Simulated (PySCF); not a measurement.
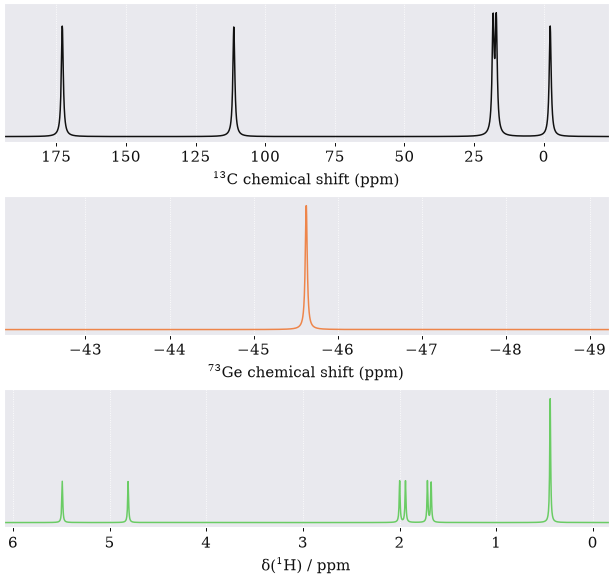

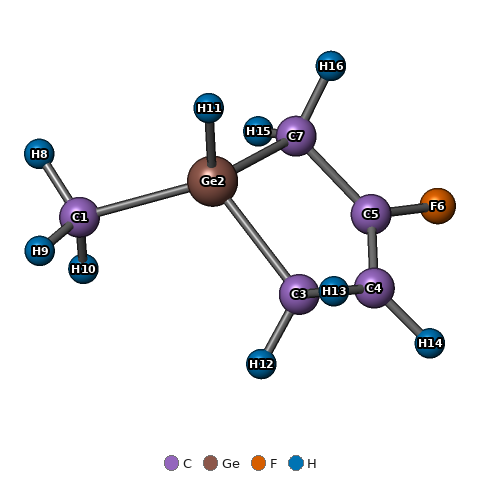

Spectrum and numbered structure of C₅H₉FGe, SMILES [CH3][Ge@H]1[CH2]C=C(F)[CH2]1, singlet. GIAO shifts, PBE0/pcSseg-1, PySCF 2.14.0, at a GFN2-xTB geometry (no frequency check), against TMS for ¹³C, GeMe₄ for ⁷³Ge and TMS for ¹H computed at the same level. Gas phase, fully decoupled, line heights follow the number of nuclei, widths are arbitrary (no quadrupolar broadening); values of one conformer, averaged over methyl-type rotors and exact or near symmetry.

Which ¹³C nuclei are the least shielded, and which the most?

Answer. Least shielded: C5 at 172.8 ppm. Most shielded: C1 at −2.3 ppm.

Where does the ⁷³Ge line lie?

Answer. At −45.6 ppm (Ge2).

Assign the ¹H signals to the numbered atoms.

Answer.
```csv
δ (ppm),nuclei,atoms
5.49,1,H14
4.81,1,H11
2.00,1,H16
1.94,1,H13
1.71,1,H15
1.67,1,H12
0.44,3,"H8, H9, H10"
```

The order of signals that lie close, as those under 0.08 ppm apart, is within the error of the method.

Note: the tight-binding geometry is rougher than a DFT one and adds to the error; relativity, spin-orbit coupling included, is left out, which matters for Ge nuclei and their neighbours.

The PBE0/pcSseg-1 NMR shielding run behind this (16 atoms in its input) needed 1.7 min of wall time on one thread of Intel Xeon at 2.5 GHz, with a peak memory of 0.84 GiB. The host was shared with other jobs.
